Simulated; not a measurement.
# Electroresistance of NbB2/AlN/Mg, part 7 of 7

Both polarities of the barrier in NbB2/AlN/Mg, relaxed and compared. The lower electrode is NbB2 AlB2(0001), the upper one Mg hcp(0001); the barrier is AlN zinc blende(111) (whole bilayers). In the first transport cell, after relaxation, the nearest pair of electrode and barrier is B–N at 1.58 Å, along the normal, at the lower face and Mg–Al at 3.15 Å, at a slant, at the upper one. All share a net of side 3.11 Å, which strains the lower electrode by +0.0 %, the upper one by -2.5 % and the barrier by +0.0 %, against typed lattice constants near PBE's. The first steps treat the bulk electrodes alone.

PBE DFT, plane waves, PAW files (the session's first sound run).

So far. Step 9 (Conductance on a fine mesh, polarity Al face on the …): G = 5.0e11 S/m² (1/G = 2.01 Ω µm²), 0.43 times the step before of this kind. The largest error estimate is 91 %, from the mesh across the current. In the worse lead the potential repeats within 32 meV, which the program flags as too much for a lead, so G carries that doubt. Step 10 (Electroresistance): The two conductances carry error estimates of up to 81 % and 91 %, which the ratio inherits.

**11. The same cell, other settings: output.transmission.temperature = 200.0**

This step: PBE DFT, plane waves, PAW files; ballistic transmission by layer matching between semi-infinite leads; changed: output.transmission.temperature = 200.0.

System of this step: NbB2/AlN/Mg. The cell holds 42 atoms: 16 B, 7 Nb, 4 N, 4 Al and 11 Mg. Its edges and angles: a = 3.110 Å, b = 3.110 Å, c = 76.015 Å, α = 90.0°, β = 90.0°, γ = 120.0°. Regions: left electrode, 23 atoms (16 B and 7 Nb); barrier, 8 atoms (4 N and 4 Al); right electrode, 11 atoms (11 Mg). Vacuum lies along c.

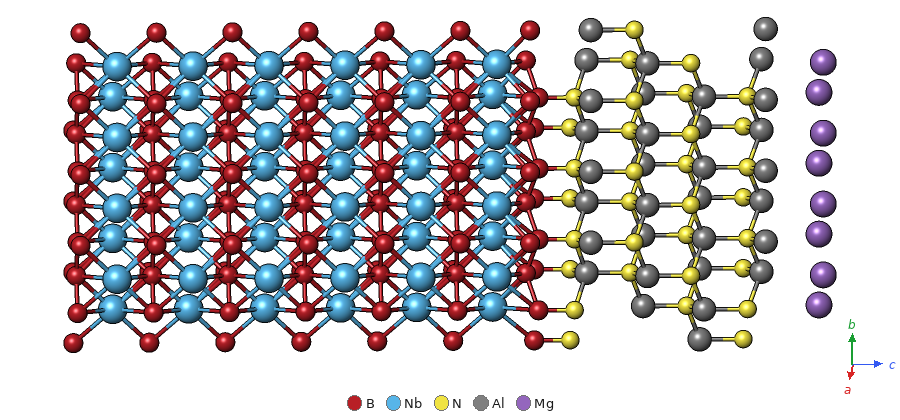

The cell of this step (boron red, niobium blue, nitrogen yellow, aluminium grey, magnesium purple). Drawn is a stretch of 33 Å of the 62 Å that the atoms span along c, seen along the normal of the bc plane, with neighbouring cells across it. Bonds to atoms that aren't drawn are left out.

It is meant to test how the leads' temperature enters. Where the input is shown as a difference, that is against the step before, not the twin.

input.yaml

```yaml
crystal:
  lattice:
    - [3.11, 0.0, 0.0]
    - [-1.555, 2.6933390058, 0.0]
    - [0.0, 0.0, 76.0149701632]
  atoms:
    - { symbol: B, position: [0.33333333, 0.66666667, 0.0920871242] }
    - { symbol: B, position: [0.66666667, 0.33333333, 0.0920871242] }
    - { symbol: Nb, position: [0.0, 0.0, 0.1139894795] }
    - { symbol: B, position: [0.33333333, 0.66666667, 0.1358918349] }
    - { symbol: B, position: [0.66666667, 0.33333333, 0.1358918349] }
    - { symbol: Nb, position: [0.0, 0.0, 0.1577941902] }
    - { symbol: B, position: [0.33333333, 0.66666667, 0.1796965455] }
    - { symbol: B, position: [0.66666667, 0.33333333, 0.1796965455] }
    - { symbol: Nb, position: [0.0, 0.0, 0.2015989008] }
    - { symbol: B, position: [0.33333333, 0.66666667, 0.2235012561] }
    - { symbol: B, position: [0.66666667, 0.33333333, 0.2235012561] }
    - { symbol: Nb, position: [0.0, 0.0, 0.2454036114] }
    - { symbol: B, position: [0.33333333, 0.66666667, 0.2673059667] }
    - { symbol: B, position: [0.66666667, 0.33333333, 0.2673059667] }
    - { symbol: Nb, position: [0.0, 0.0, 0.2892083221] }
    - { symbol: B, position: [0.33333333, 0.66666667, 0.3111106774] }
    - { symbol: B, position: [0.66666667, 0.33333333, 0.3111106774] }
    - { symbol: Nb, position: [0.0, 0.0, 0.3330130327] }
    - { symbol: B, position: [0.33333333, 0.66666667, 0.354915388] }
    - { symbol: B, position: [0.66666667, 0.33333333, 0.354915388] }
    - { symbol: Nb, position: [0.0, 0.0, 0.3768177433] }
    - { symbol: B, position: [0.33333333, 0.66666667, 0.401603924] }
    - { symbol: B, position: [0.66666667, 0.33333333, 0.395124563] }
    - { symbol: "N", position: [0.33333333, 0.66666667, 0.4224029751] }
    - { symbol: Al, position: [0.66666667, 0.33333333, 0.430131218] }
    - { symbol: "N", position: [0.66666667, 0.33333333, 0.455265856] }
    - { symbol: Al, position: [0.0, 0.0, 0.4635816001] }
    - { symbol: "N", position: [0.0, 0.0, 0.4887202635] }
    - { symbol: Al, position: [0.33333333, 0.66666667, 0.4970102672] }
    - { symbol: "N", position: [0.33333333, 0.66666667, 0.5221739405] }
    - { symbol: Al, position: [0.66666667, 0.33333333, 0.5309175622] }
    - { symbol: Mg, position: [0.0, 0.0, 0.5649640363] }
    - { symbol: Mg, position: [0.33333333, 0.66666667, 0.5992113899] }
    - { symbol: Mg, position: [0.0, 0.0, 0.633511555] }
    - { symbol: Mg, position: [0.33333333, 0.66666667, 0.6678117201] }
    - { symbol: Mg, position: [0.0, 0.0, 0.7021118852] }
    - { symbol: Mg, position: [0.33333333, 0.66666667, 0.7364120503] }
    - { symbol: Mg, position: [0.0, 0.0, 0.7707122154] }
    - { symbol: Mg, position: [0.33333333, 0.66666667, 0.8050123805] }
    - { symbol: Mg, position: [0.0, 0.0, 0.8393125456] }
    - { symbol: Mg, position: [0.33333333, 0.66666667, 0.8736127107] }
    - { symbol: Mg, position: [0.0, 0.0, 0.9079128758] }
kpoints:
  mp_grid: { grid: [12, 12, 1] }
scf:
  occupations: { method: fermi_dirac, width: 0.1 }
  max_iter: 150
hamiltonian:
  xc: pbe
output:
  transmission:
    kmesh: [12, 12]
    e_range: [-2, 3]
    de: 0.1
    leads: [[9, 12], [36, 38]]
    temperature: 200.0
  dos: { projected: true, e_range: [-6, 5], de: 0.05 }
  write_potential: true
  write_density: true
  volumetric_format: npy
```

On the command line:

```
$ dft run input.yaml --threads 4 --pin off --max-ram 12288MiB --backend cpu --events-out ev --progress --plain --runs-dir out
```

Numbers of over 12 decimals in the logs are rounded to 6 here.

Log:

```text
[...]
Crystal: 42 atoms, lattice volume = 636.723 Å³
Basis set: ecut = 420 eV, 12375 PW (Γ)
Bands: 183, of which v1, the nominal top of the filled ones, is band 141 counted from 1 (140 counted from 0)
Symmetry: 6 space group operations
[...]
k-points: 19 of 144 (time reversal used)
[...]
SCF iter   1: F=—  HF=-59232.896526 eV  |F-HF|=—  |Δ(HF+E_count)|=         —  Δρ=1.19e-2  dr2=6.94e2  ethr=1.77e-3  ⟨swp⟩=15.8  Hψ=24778  notcnv=0  defer=84
[...]
SCF iter  10: F=-59231.560789 eV  HF=-59231.560789 eV  |F-HF|=3.14e-8  |Δ(HF+E_count)|=   7.20e-9  Δρ=1.63e-6  dr2=4.00e-8  ethr=3.56e-11  ⟨swp⟩=20.1  Hψ=15623  notcnv=0
SCF 1 converged in 10 iterations: F = -59231.560789 eV  dr2 = 4.00e-8
[...]
transmission: 126 of 1254 steps passed
transmission: 252 of 1254 steps passed
[...]
transmission: 1254 of 1254 steps passed
[...]
SCF converged after 10 iterations
Free energy (F): -59231.560789 eV
[...]
Internal energy: -59231.143925 eV  (E = F + TS)
E sigma→0 (E₀):  -59231.352357 eV
Entropy (-TS):   -0.416864 eV (-9.925 meV/atom)
Fermi energy:    8.496584 eV
[...]
--- Band table (eV; the first three rows and the last of 19) ---
  k-point 0: bands = [... 137 lower, 7.2925, 7.3842, 7.5339, 7.5339, 7.8129, 8.0080, 8.0080, 8.0139, ... 38 higher]
  k-point 1: bands = [... 137 lower, 7.4054, 7.4642, 7.8478, 7.9140, 7.9523, 8.1561, 8.1932, 8.4095, ... 38 higher]
  k-point 2: bands = [... 137 lower, 7.7570, 7.8837, 7.9099, 8.0619, 8.3098, 8.3413, 8.4573, 8.5598, ... 38 higher]
  k-point 18: bands = [... 137 lower, 8.5293, 8.6072, 8.6845, 8.6929, 8.7052, 8.8040, 8.9113, 8.9887, ... 38 higher]
--- Transmission ---
  basis      : 73 plane waves across, 66 finite elements along
  points     : 19, standing for a mesh of 12 x 12
[...]
channels       : 1.326389e0 a spin
[...]
slowest decay  : 0.0129 /Å at (0.2500, 0.0000)
[...]
channels       : 8.402778e-1 a spin
[...]
slowest decay  : 0.0197 /Å at (0.1667, 0.1667)
  junction   : crystal 0 to crystal 1, 18.91 to 51.37 Å
    transmission   : 1.690512e-3 a spin
[...]
```

Run time: 2.1 min. Hardware: 4 threads of Intel Xeon Platinum 8223CL at 3.00GHz (Skylake/Cascade Lake), shared host; peak memory 4 GiB.

Numbers from this step:

* free energy: -59231.5608 eV
* Fermi energy: 8.497 eV
* transmission at the Fermi level (a spin, zone mean): 0.001691
* channels of the lower lead: 1.326
* channels of the upper lead: 0.8403
* potential step in the lower lead: 31.5 meV
* potential step in the upper lead: 13.2 meV

One spin. Table of transmission, zone mean by energy, zero at the Fermi level:

```
energy (eV)  transmission, zone mean
    -2.0000                   9.9e-4
    -1.8000                   8.1e-4
    -1.5000                   1.5e-4
    -1.3000                   3.1e-4
    -1.0000                   4.9e-4
    -0.8000                   5.0e-4
    -0.5000                   6.4e-4
    -0.3000                  0.00133
     0.0000                  0.00169
     0.2000                   6.0e-4
     0.5000                   5.6e-4
     0.7000                   6.2e-4
     1.0000                  0.00106
     1.2000                  0.00157
     1.5000                  0.00413
     1.7000                   0.0118
     2.0000                   0.0109
     2.2000                   0.0135
     2.5000                   0.0656
     2.7000                   0.0735
     3.0000                    0.166
```

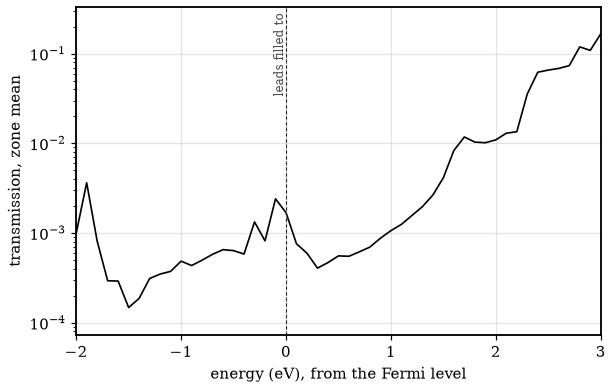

Transmission, zone mean, plotted against energy.

One spin. The open channels, zone mean by energy, zero at the Fermi level:

```
energy (eV)  lower lead  upper lead
     -2.000       0.229       0.840
     -1.500       0.312       0.965
     -1.000       0.785        1.05
     -0.500        1.08       0.812
      0.000        1.33       0.840
      0.500        1.92       0.938
      1.000        1.95        1.35
      1.500        1.95        1.23
      2.000        1.68        1.30
      2.500        1.98        1.38
      3.000        1.77        1.47
```

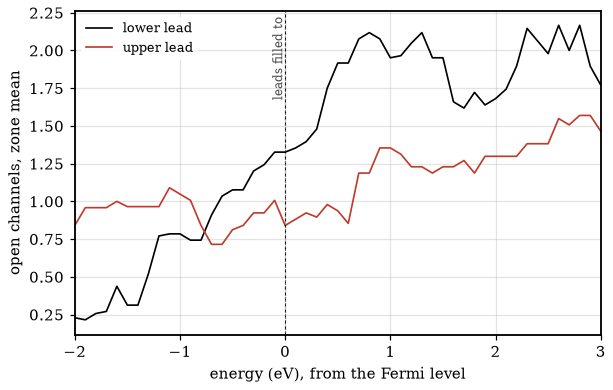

Open channels, zone mean against energy.

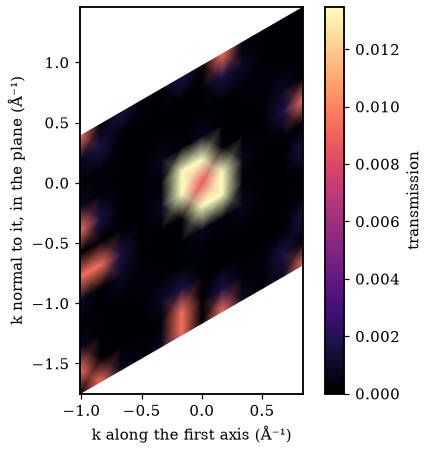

Transmission over k1 and k2. At 0.0000 eV from the Fermi level.

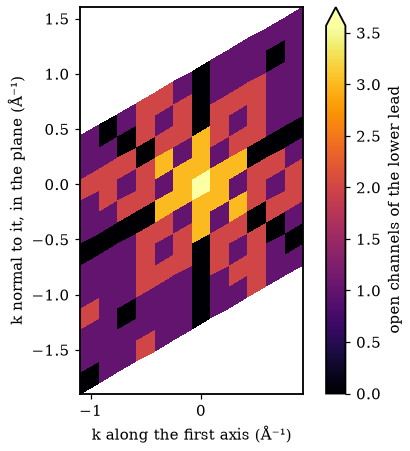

Open channels of the lower lead over k1 and k2. At 0.0000 eV from the Fermi level.

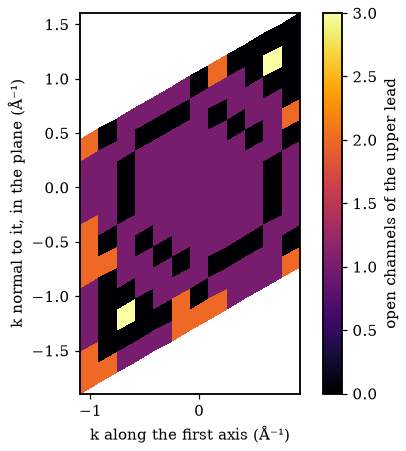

Open channels of the upper lead over k1 and k2. At 0.0000 eV from the Fermi level.

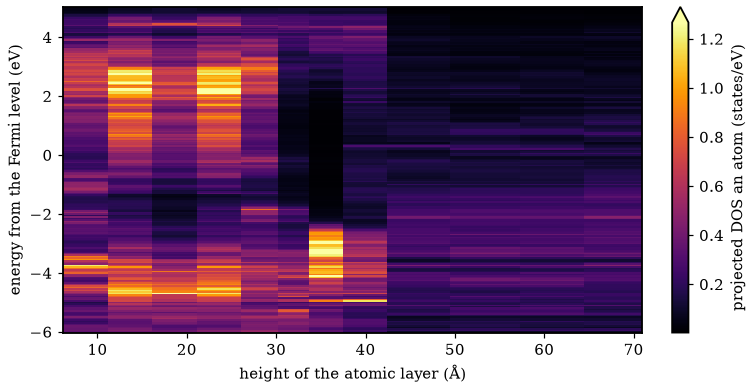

Projected DOS an atom over height of the atomic layer and energy from the Fermi level. Layers: B2 Nb B2 Nb B2 Nb B2 Nb B2 Nb B2 Nb B2 Nb B B N Al N Al N Al N Al Mg Mg Mg Mg Mg Mg Mg Mg Mg Mg Mg; projections on atoms miss part of the total, and the computed bands can run out at the top of the range; a column is the mean of 3 neighbouring layers, the last of those left over.

The temperature enters the conductance and not T(E) itself. This run's window or step doesn't suffice for the thermal average, so it gives no conductance.

**12. What came out**

```json
{"conductance, N face on the lower electrode": "1.2e12 S/m²", "conductance, Al face on the lower electrode": "5.0e11 S/m²"}
```

The two polarities differ in conductance by a factor of 2.4, the better conductor being «N face on the lower electrode», a contrast that the error estimates leave in doubt. The polarity here is that of growth: the two cells are two junctions, and whether a field could switch one into the other isn't tested. In the second cell the nearest pairs are B–Al at 2.78 Å, at a slant, too long for a bond, and Mg–N at 2.04 Å, along the normal, so the ratio mixes polarity with an open interface. The distance between the electrodes differs too: it is 12.66 against 12.45 Å. The program's largest error estimate on these conductances is 91 %, from the mesh across the current, in the run that gave 5.0e11 S/m², so that value may be off by a large factor, and what is derived from it shares the doubt. In 2 of these 2 runs a lead's potential steps by more than 25 meV, which the program flags as too much. No spin-orbit coupling, phonons, disorder or image charges enter; the interfaces are ordered, one cell wide and lattice-matched by strain. Semilocal gaps are too small, which can bring a band edge of the barrier nearer to the Fermi level than it is.

[Logs are printed without paths, hosts, clocks, repeated set-up lines and the standing remarks that a program may print on its own settings, such as how far it seeks lower states.]

[Hosts, paths, dates, database ids (printed as entryN), source tags and the programs' standing remarks are cut or masked in the printed files.]
